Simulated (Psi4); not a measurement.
**CO₂: geometry relaxation (part 1 of 4)**

CO₂, SMILES O=C=O, computed with TPSS/3-21G, RKS, dispersion D3(BJ) (Psi4 1.11).

The geometry comes from this level: GFN2-xTB.

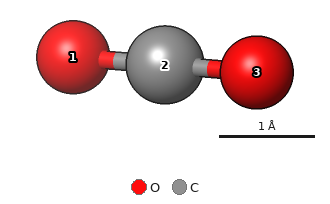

**Figure 1.** The input geometry (ball-and-stick view, seen at a tilt; atoms are numbered from 1 in the order of the input). Bond lengths as drawn: C–O 1.14 Å.

## Input file (input.inp)
```
memory 1600 mb

molecule {
  0 1
  O      0.367370    -1.079490     0.087210
  C      0.000170     0.000090     0.000100
  O     -0.367540     1.079400    -0.087300
}

set {
  geom_maxiter 60
}

e_tot = opt('tpss-d3(bj)/3-21G')
```

Machine: 1 thread of Intel Xeon @ 2.90GHz (Ice Lake), 192 GiB of memory available, shared host.

Command:
```bash
psi4 -n 1 input.inp input.out
```

## The program's output
```
Psi4 1.11 release

gradient() will perform analytic gradient computation.

   => Loading Basis Set <=

    Name: 3-21G
    Role: ORBITAL
    Keyword: BASIS

   => TPSS-D3(BJ): Empirical Dispersion <=

        s6 =       1.000000
        s8 =       1.943500
        a1 =       0.453500
        a2 =       4.475200

         ---------------------------------------------------------
                                   SCF
                              RKS Reference
                        1 Threads,   1525 MiB Core
         ---------------------------------------------------------

  ==> Geometry <==

    Molecular point group: cs
    Full point group: Cs

    Geometry (in Angstrom), charge = 0, multiplicity = 1:

       Center              X                  Y                   Z               Mass
    ------------   -----------------  -----------------  -----------------  -----------------
         O            0.366328093586    -1.083357437011     0.000000000000    15.994914619570
         C            0.000213159160     0.000098525772     0.000000000000    12.000000000000
         O           -0.366488013784     1.083283519188     0.000000000000    15.994914619570

  Running in cs symmetry.

  Rotational constants: A = 18738734.71090  B =      0.40293  C =      0.40293 [cm^-1]
  Rotational constants: A = 561773133879.04956  B =  12079.56474  C =  12079.56448 [MHz]
  Nuclear repulsion =   59.228958234147981

  Charge       = 0
  Multiplicity = 1
  Electrons    = 22
  Nalpha       = 11
  Nbeta        = 11

  ==> Algorithm <==

  SCF Algorithm Type is DF.
  DIIS enabled.
  MOM disabled.
  Fractional occupation disabled.
  Guess Type is SAD.
  Energy threshold   = 1.00e-08
  Density threshold  = 1.00e-08
  Integral threshold = 1.00e-12

  ==> Primary Basis <==

  Basis Set: 3-21G
    Blend: 3-21G
    Number of shells: 15
    Number of basis functions: 27
    Number of Cartesian functions: 27
    Spherical Harmonics?: false
    Max angular momentum: 1

  ==> DFT Potential <==

   => LibXC <=

    Version 7.1.2

   => Composite Functional: TPSS-D3BJ2B <=

    TPSS Meta-GGA XC Functional

    Deriv               =              1
    GGA                 =           TRUE
    Meta                =           TRUE

    Exchange Hybrid     =          FALSE
    MP2 Hybrid          =          FALSE

   => Exchange Functionals <=

    1.0000   XC_MGGA_X_TPSS

   => Correlation Functionals <=

    1.0000   XC_MGGA_C_TPSS

   => LibXC Density Thresholds  <==

    XC_MGGA_C_TPSS:  1.00E-15
    XC_MGGA_X_TPSS:  1.00E-15

   => Molecular Quadrature <=

    Radial Scheme          =       TREUTLER
    Pruning Scheme         =           NONE
    Nuclear Scheme         =       TREUTLER

    Blocking Scheme        =         OCTREE
    BS radius alpha        =              1
    Pruning alpha          =              1
    Radial Points          =             75
    Spherical Points       =            302
    Total Points           =          63208
    Total Blocks           =            539
    Max Points             =            256
    Max Functions          =             26
    Weights Tolerance      =       1.00E-15

   => Loading Basis Set <=

    Name: (3-21G AUX)
    Role: JKFIT
    Keyword: DF_BASIS_SCF

  ==> Integral Setup <==

  DFHelper Memory: AOs need 0.002 GiB; user supplied 1.009 GiB.
  SCF_SUBTYPE=INCORE selected. In-core MEM_DF algorithm will be used.
  Using in-core AOs.

  ==> MemDFJK: Density-Fitted J/K Matrices <==

    J tasked:                   Yes
    K tasked:                    No
    wK tasked:                   No
    Memory [MiB]:              1033
    Algorithm:                 Core
    Schwarz Cutoff:           1E-12
    Mask sparsity (%):       0.2743
    Fitting Condition:        1E-10

   => Auxiliary Basis Set <=

  Basis Set: (3-21G AUX)
    Blend: DEF2-UNIVERSAL-JKFIT
    Number of shells: 75
    Number of basis functions: 275
    Number of Cartesian functions: 275
    Spherical Harmonics?: false
    Max angular momentum: 4

  Cached 100.0% of DFT collocation blocks in 0.109 [GiB].

  Minimum eigenvalue in the overlap matrix is 2.0624065646E-02.
  Reciprocal condition number of the overlap matrix is 6.6201217082E-03.
    Using symmetric orthogonalization.

  ==> Pre-Iterations <==

  SCF Guess: Superposition of Atomic Densities via on-the-fly atomic UHF (no occupation information).

   -------------------------
    Irrep   Nso     Nmo
   -------------------------
     A'        21      21
     A"         6       6
   -------------------------
    Total      27      27
   -------------------------

  ==> Iterations <==

                           Total Energy        Delta E     RMS |[F,P]|

   @DF-RKS iter SAD:  -187.39098747784729   -1.87391e+02   0.00000e+00
   @DF-RKS iter   1:  -187.44887106430375   -5.78836e-02   2.53540e-02 ADIIS/DIIS
   @DF-RKS iter   2:  -187.25117342545587    1.97698e-01   4.17537e-02 ADIIS/DIIS
   @DF-RKS iter   3:  -187.54551950749669   -2.94346e-01   3.51908e-03 ADIIS/DIIS
   @DF-RKS iter   4:  -187.54752268773865   -2.00318e-03   2.90446e-04 ADIIS/DIIS
   @DF-RKS iter   5:  -187.54754081883743   -1.81311e-05   4.29670e-05 DIIS
   @DF-RKS iter   6:  -187.54754058254946    2.36288e-07   5.59954e-05 DIIS
   @DF-RKS iter   7:  -187.54754115369897   -5.71150e-07   1.13848e-06 DIIS
   @DF-RKS iter   8:  -187.54754115392643   -2.27459e-10   3.29030e-08 DIIS
   @DF-RKS iter   9:  -187.54754115392669   -2.55795e-13   1.38429e-09 DIIS
  Energy and wave function converged.

  ==> Post-Iterations <==

   Electrons on quadrature grid:
      Ntotal   =   22.0000014912 ; deviation = 1.491e-06

    Orbital Energies [Eh]
    ---------------------

    Doubly Occupied:

       1Ap   -18.878529     2Ap   -18.877125     3Ap   -10.109697
       4Ap    -1.113550     5Ap    -1.082112     6Ap    -0.478004
       1App   -0.475054     7Ap    -0.475054     8Ap    -0.441228
       2App   -0.311774     9Ap    -0.311774

    Virtual:

      10Ap     0.025005     3App    0.025006    11Ap     0.094893
      12Ap     0.484673     4App    0.614698    13Ap     0.614698
      14Ap     0.911211    15Ap     1.015466     5App    1.339649
      16Ap     1.339649    17Ap     1.419541    18Ap     1.473755
      19Ap     1.560211     6App    1.560211    20Ap     2.953761
      21Ap     3.542411

    Final Occupation by Irrep:
             Ap   App
    DOCC [     9,    2 ]
    NA   [     9,    2 ]
    NB   [     9,    2 ]

  @DF-RKS Final Energy:  -187.54754115392669

   => Energetics <=

    Nuclear Repulsion Energy =             59.2289582341479814
    One-Electron Energy =                -373.0097844650816228
    Two-Electron Energy =                 148.7891740677985979
    DFT Exchange-Correlation Energy =     -22.5547330261667547
    Empirical Dispersion Energy =          -0.0011559646248642
    VV10 Nonlocal Energy =                  0.0000000000000000
    Total Energy =                       -187.5475411539266872

Computation Completed

Properties will be evaluated at   0.000000,   0.000000,   0.000000 [a0]

Properties computed using the SCF density matrix

 Multipole Moments:

 ------------------------------------------------------------------------------------
     Multipole            Electronic (a.u.)      Nuclear  (a.u.)        Total (a.u.)
 ------------------------------------------------------------------------------------

 L = 1.  Multiply by 2.5417464519 to convert [e a0] to [Debye]
 Dipole X            :          0.0002010           -0.0000008            0.0002002
 Dipole Y            :          0.0001907           -0.0000004            0.0001903
 Dipole Z            :          0.0000000            0.0000000            0.0000000
 Magnitude           :                                                    0.0002762

 ------------------------------------------------------------------------------------

	total time  =          5 seconds =       0.08 minutes

         ------------------------------------------------------------
                                   SCF GRAD
         ------------------------------------------------------------

  ==> Geometry <==

    Molecular point group: cs
    Full point group: Cs

    Geometry (in Angstrom), charge = 0, multiplicity = 1:

       Center              X                  Y                   Z               Mass
    ------------   -----------------  -----------------  -----------------  -----------------
         O            0.366328093586    -1.083357437011     0.000000000000    15.994914619570
         C            0.000213159160     0.000098525772     0.000000000000    12.000000000000
         O           -0.366488013784     1.083283519188     0.000000000000    15.994914619570

  Nuclear repulsion =   59.228958234147996

  ==> Basis Set <==

  Basis Set: 3-21G
    Blend: 3-21G
    Number of shells: 15
    Number of basis functions: 27
    Number of Cartesian functions: 27
    Spherical Harmonics?: false
    Max angular momentum: 1

  ==> DFJKGrad: Density-Fitted SCF Gradients <==

    Gradient:                    1
    J tasked:                  Yes
    K tasked:                   No
    wK tasked:                  No
    Integrals threads:           1
    Memory [MiB]:             1144
    Schwarz Cutoff:          1E-12
    Fitting Condition:       1E-10

   => Auxiliary Basis Set <=

  Basis Set: (3-21G AUX)
    Blend: DEF2-UNIVERSAL-JKFIT
    Number of shells: 75
    Number of basis functions: 275
    Number of Cartesian functions: 275
    Spherical Harmonics?: false
    Max angular momentum: 4

   => Molecular Quadrature <=

    Radial Scheme          =       TREUTLER
    Pruning Scheme         =           NONE
    Nuclear Scheme         =       TREUTLER

    Blocking Scheme        =         OCTREE
    BS radius alpha        =              1
    Pruning alpha          =              1
    Radial Points          =             75
    Spherical Points       =            302
    Total Points           =          63208
    Total Blocks           =            539
    Max Points             =            256
    Max Functions          =             26
    Weights Tolerance      =       1.00E-15

  -Total Gradient:
     Atom            X                  Y                   Z
    ------   -----------------  -----------------  -----------------
       1       -0.034596851094     0.102252040921     0.000000000000
       2       -0.000029278899     0.000159672252     0.000000000000
       3        0.034625984708    -0.102411783121     0.000000000000

	total time  =          0 seconds =       0.00 minutes

    			-----------------------------------------

    			 OPTKING 3.0: for geometry optimizations

    			        with contributions from

    			-----------------------------------------

	                            ===> Fragment 1 <==

	 Z (Atomic Numbers)          Masses                          Geom
	       8.000000            15.994915          0.69225977 -2.04724885  0.00000000
	       6.000000            12.000000          0.00040281  0.00018619  0.00000000
	       8.000000            15.994915         -0.69256197  2.04710917  0.00000000

	 - Coordinate -           - BOHR/RAD -       - ANG/DEG -
	 R(1,2)           =         2.161170           1.143642
	 R(2,3)           =         2.161040           1.143573
	 L(1,2,3)         =         3.141031         179.967828
	 l(1,2,3)         =         3.141593         180.000000

	        --- Internal Coordinate Step in ANG or DEG, aJ/ANG or AJ/DEG ---
	-------------------------------------------------------------------------------
	           Coordinate      Previous         Force          Change          New
	           ----------      --------        ------          ------        ------
	               R(1,2)       1.14364        0.88934        0.04058       1.18422
	               R(2,3)       1.14357        0.89066        0.04062       1.18419
	             L(1,2,3)     179.96783        0.00001        0.01954     179.98737
	             l(1,2,3)     180.00000        0.00000        0.00000     180.00000
	-------------------------------------------------------------------------------

	                                 ==> Convergence Check <==

	Measures of convergence in internal coordinates in au.

	Criteria marked as inactive (o), active & met (*), and active & unmet ( ).

	----------------------------------------------------------------------------------------------~
	   Step    Total Energy     Delta E     Max Force     RMS Force      Max Disp      RMS Disp   ~
	----------------------------------------------------------------------------------------------~
	  Convergence Criteria     1.00e-06 *    3.00e-04 *             o    1.20e-03 *             o~
	----------------------------------------------------------------------------------------------~
	     1    -187.54754115   -1.88e+02      1.08e-01      7.64e-02 o    7.68e-02      5.42e-02 o  ~
	----------------------------------------------------------------------------------------------

Next Geometry in Ang
	Fragment 1 (Ang)

	    O   0.3793932802  -1.1217876869   0.0000000000
	    C   0.0000977279   0.0000433612   0.0000000000
	    O  -0.3794377692   1.1217689336   0.0000000000

    Structure for next step:
    Molecular point group: cs
    Full point group: C1

    Geometry (in Angstrom), charge = 0, multiplicity = 1:

    O            0.000094932575     0.000000000000    -1.184208660719
    C            0.000094932575     0.000000000000     0.000008387108
    O           -0.000166154644     0.000000000000     1.184202368388

gradient() will perform analytic gradient computation.

  ==> Geometry <==

    Molecular point group: cs
    Full point group: C1

    Geometry (in Angstrom), charge = 0, multiplicity = 1:

       Center              X                  Y                   Z               Mass
    ------------   -----------------  -----------------  -----------------  -----------------
         O            0.000094932575     0.000000000000    -1.184208660719    15.994914619570
         C            0.000094932575     0.000000000000     0.000008387108    12.000000000000
         O           -0.000166154644     0.000000000000     1.184202368388    15.994914619570

  Running in cs symmetry.

  Rotational constants: A = 113353756.28447  B =      0.37578  C =      0.37578 [cm^-1]
  Rotational constants: A = 3398260122005.30811  B =  11265.51665  C =  11265.51662 [MHz]
  Nuclear repulsion =   57.198418195033092

  Charge       = 0
  Multiplicity = 1
  Electrons    = 22
  Nalpha       = 11
  Nbeta        = 11

  ==> Algorithm <==

  SCF Algorithm Type is DF.
  DIIS enabled.
  MOM disabled.
  Fractional occupation disabled.
  Guess Type is READ.
  Energy threshold   = 1.00e-08
  Density threshold  = 1.00e-08
  Integral threshold = 1.00e-12

   => Molecular Quadrature <=

    Radial Scheme          =       TREUTLER
    Pruning Scheme         =           NONE
    Nuclear Scheme         =       TREUTLER

    Blocking Scheme        =         OCTREE
    BS radius alpha        =              1
    Pruning alpha          =              1
    Radial Points          =             75
    Spherical Points       =            302
    Total Points           =          63232
    Total Blocks           =            548
    Max Points             =            255
    Max Functions          =             26
    Weights Tolerance      =       1.00E-15

   => Loading Basis Set <=

    Name: 3-21G
    Role: ORBITAL
    Keyword: BASIS

  Reading orbitals from file s0/input.default.384924.180.npy, no projection.

  ==> Integral Setup <==

  DFHelper Memory: AOs need 0.002 GiB; user supplied 1.011 GiB.
  SCF_SUBTYPE=INCORE selected. In-core MEM_DF algorithm will be used.
  Using in-core AOs.

  ==> MemDFJK: Density-Fitted J/K Matrices <==

    J tasked:                   Yes
    K tasked:                    No
    wK tasked:                   No
    Memory [MiB]:              1035
    Algorithm:                 Core
    Schwarz Cutoff:           1E-12
    Mask sparsity (%):       1.3717
    Fitting Condition:        1E-10

   => Auxiliary Basis Set <=

  Basis Set: (3-21G AUX)
    Blend: DEF2-UNIVERSAL-JKFIT
    Number of shells: 75
    Number of basis functions: 275
    Number of Cartesian functions: 275
    Spherical Harmonics?: false
    Max angular momentum: 4

  Cached 100.0% of DFT collocation blocks in 0.106 [GiB].

  Minimum eigenvalue in the overlap matrix is 2.1751385713E-02.
  Reciprocal condition number of the overlap matrix is 7.1612674219E-03.
    Using symmetric orthogonalization.

  ==> Pre-Iterations <==

  SCF Guess: Orbitals guess was supplied from a previous computation.

   -------------------------------------------------------
    Irrep   Nso     Nmo     Nalpha   Nbeta   Ndocc  Nsocc
   -------------------------------------------------------
     A'        21      21       9       9       9       0
     A"         6       6       2       2       2       0
   -------------------------------------------------------
    Total      27      27      11      11      11       0
   -------------------------------------------------------
```

The Psi4 run behind this (3 atoms in its input) needed 22 s on one thread of Intel Xeon Platinum 8375C (Ice Lake). The machine was shared with other jobs.
